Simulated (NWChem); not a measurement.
PH3S: single-point calculation

PH3S, SMILES [PH3]=S, computed with CCSD(T)/6-311G, RHF, DKH3 (NWChem 7.3.0).

The geometry comes from this level: GFN2-xTB.

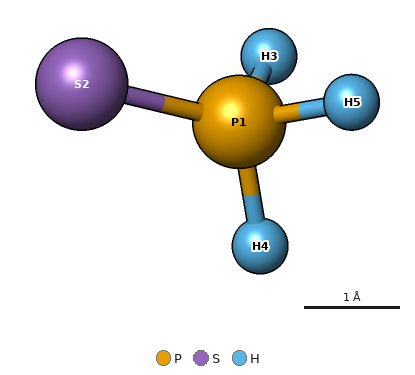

Figure 1. The input geometry (ball-and-stick view, seen at a tilt; atoms are numbered from 1 in the order of the input). Bond lengths as drawn: H–P 1.39 Å and P–S 1.91 Å.

### Results in brief

- outcome: converged
- total energy: −741.750438 hartree
- SCF energy: −741.596662 hartree
- CCSD energy: −741.746484 hartree
- correlation energy: −0.153775 hartree
- (T) correction: −0.003954 hartree
- basis functions: 51
- HOMO of the SCF reference: −9.37 eV
- LUMO of the SCF reference: 2.57 eV
- hardware: 1 thread of AMD EPYC (Zen 3), 24 GiB of memory available, shared host
- wall time: 16 s
- peak memory: 0.21 GiB

### Input
```python
from ase.io import read
from ase.calculators.nwchem import NWChem

molecule = read('calc.xyz')

calc = NWChem(
    label='calc',
    theory='tce',
    memory='2200 mb',
    basis='6-311G',
    basispar='spherical',
    relativistic={'douglas-kroll': 'dk3'},
    scf={'nopen': '0', 'rhf': None, 'maxiter': '60'},
    tce={'scf': None, 'ccsd(t)': None, 'freeze': 'core 10', 'maxiter': '100'},
    task='energy',
)
molecule.calc = calc

e = molecule.get_potential_energy()
print(f"E = {e:.6f} eV")
```

### File calc.xyz
```
5

P      0.007920    -0.006600     0.007660
S      1.261690    -0.941140     1.111260
H     -1.166840     0.461930     0.594540
H     -0.532470    -0.676580    -1.089190
H      0.429710     1.162380    -0.624270
```

### File calc.nwi
```
title "calc"

permanent_dir calc

scratch_dir calc

start calc

geometry units angstrom nocenter noautosym noautoz
  P  7.9200000000000000e-03 -6.6000000000000000e-03 7.6600000000000001e-03
  S  1.2616900000000000e+00 -9.4113999999999998e-01 1.1112599999999999e+00
  H  -1.1668400000000001e+00 4.6193000000000001e-01 5.9453999999999996e-01
  H  -5.3247000000000000e-01 -6.7657999999999996e-01 -1.0891900000000001e+00
  H  4.2970999999999998e-01 1.1623800000000000e+00 -6.2426999999999999e-01
end

memory 2200 mb

basis spherical noprint
   * library 6-311G
end

relativistic
  douglas-kroll dk3
end
scf
  nopen 0
  rhf
  maxiter 60
end
tce
  scf
  ccsd(t)
  freeze core 10
  maxiter 100
end

task tce energy
```

Run as:
```bash
export ASE_NWCHEM_COMMAND="nwchem PREFIX.nwi > PREFIX.nwo"
python run.py
```

### What the program printed
```
E = -20184.057499 eV
```

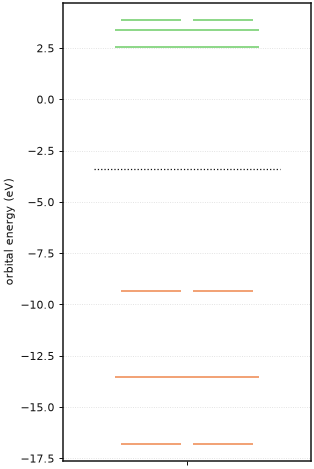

Figure 2. Orbital energies near the frontier (SCF reference); the dotted line parts filled from empty levels, and levels within 0.02 eV of each other stand side by side. Highest filled −9.37 eV, lowest empty 2.57 eV, 11.94 eV apart.
